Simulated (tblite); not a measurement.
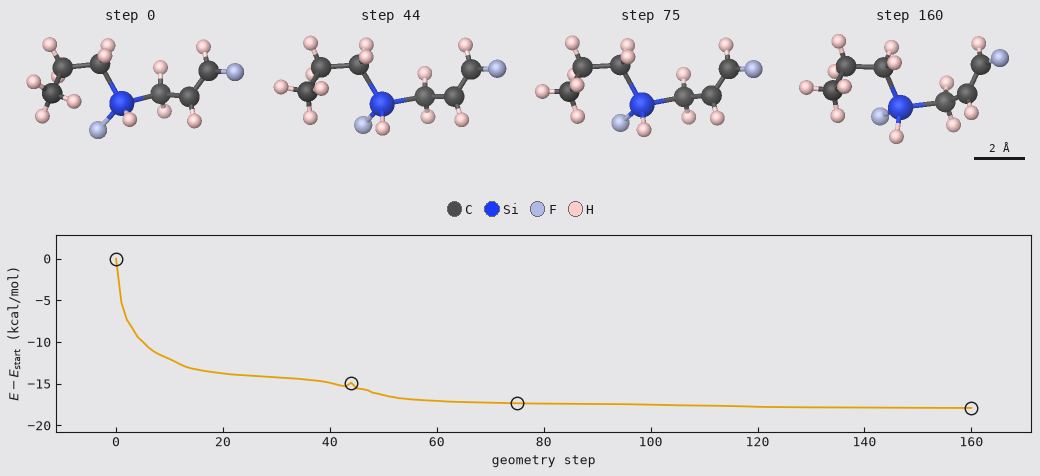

Frames of a relaxation of C6H12F2Si, marked on the history of the run. A ball-and-stick model, seen face on.

Computed with GFN2-xTB geometry optimisation, gas phase (tblite). 

What happens along the run?

Answer. The energy falls by 17.9 kcal/mol in 160 geometry steps. An H atom moves most after the best rigid fit: 1.28 Å. Largest moves by element: H 1.28 Å, F 1.08 Å, Si 0.50 Å, C 0.40 Å. Some distances before and after: F–Si 1.702 → 1.621 Å, C–Si 1.861 → 1.911 Å, C–H 1.124 → 1.091 Å, C–H 1.106 → 1.080 Å. Bond angles that change, for instance: H–C–H 112.7° → 106.1°, C–C–C 106.1° → 112.5°, C–C–H 120.6° → 126.5°. Among other motions, groups turn about C–C by about 55°, C–Si by about 50°, C–Si by about 30°. From step 0 to 44: an H atom moves most (0.90 Å), energy −14.9 kcal/mol. From step 44 to 75: an H atom moves most (0.33 Å), energy −2.47 kcal/mol. From step 75 to 160: an F atom moves most (0.75 Å), energy −0.56 kcal/mol.

```json
{"step": "0", "E − E(0), kcal/mol": "0.00"}
{"step": "1", "E − E(0), kcal/mol": "-5.24"}
{"step": "2", "E − E(0), kcal/mol": "-7.29"}
{"step": "3", "E − E(0), kcal/mol": "-8.28"}
{"step": "4", "E − E(0), kcal/mol": "-9.36"}
{"step": "5", "E − E(0), kcal/mol": "-9.97"}
{"step": "6", "E − E(0), kcal/mol": "-10.61"}
{"step": "7", "E − E(0), kcal/mol": "-11.10"}
{"step": "8", "E − E(0), kcal/mol": "-11.47"}
{"step": "9", "E − E(0), kcal/mol": "-11.75"}
{"step": "10", "E − E(0), kcal/mol": "-12.03"}
{"step": "18", "E − E(0), kcal/mol": "-13.60"}
{"step": "26", "E − E(0), kcal/mol": "-14.07"}
{"step": "34", "E − E(0), kcal/mol": "-14.40"}
{"step": "42", "E − E(0), kcal/mol": "-15.21"}
{"step": "49", "E − E(0), kcal/mol": "-16.19"}
{"step": "57", "E − E(0), kcal/mol": "-16.95"}
{"step": "65", "E − E(0), kcal/mol": "-17.20"}
{"step": "73", "E − E(0), kcal/mol": "-17.32"}
{"step": "81", "E − E(0), kcal/mol": "-17.38"}
{"step": "89", "E − E(0), kcal/mol": "-17.41"}
{"step": "97", "E − E(0), kcal/mol": "-17.47"}
{"step": "105", "E − E(0), kcal/mol": "-17.58"}
{"step": "113", "E − E(0), kcal/mol": "-17.65"}
{"step": "121", "E − E(0), kcal/mol": "-17.78"}
{"step": "128", "E − E(0), kcal/mol": "-17.82"}
{"step": "136", "E − E(0), kcal/mol": "-17.84"}
{"step": "144", "E − E(0), kcal/mol": "-17.86"}
{"step": "152", "E − E(0), kcal/mol": "-17.89"}
{"step": "160", "E − E(0), kcal/mol": "-17.90"}
```

Timing: the GFN2-xTB geometry optimisation behind this (21 atoms in its input) needed 1.2 s on one thread of Arm Neoverse V2, with a peak memory of 0.18 GiB. The host was shared with other jobs.
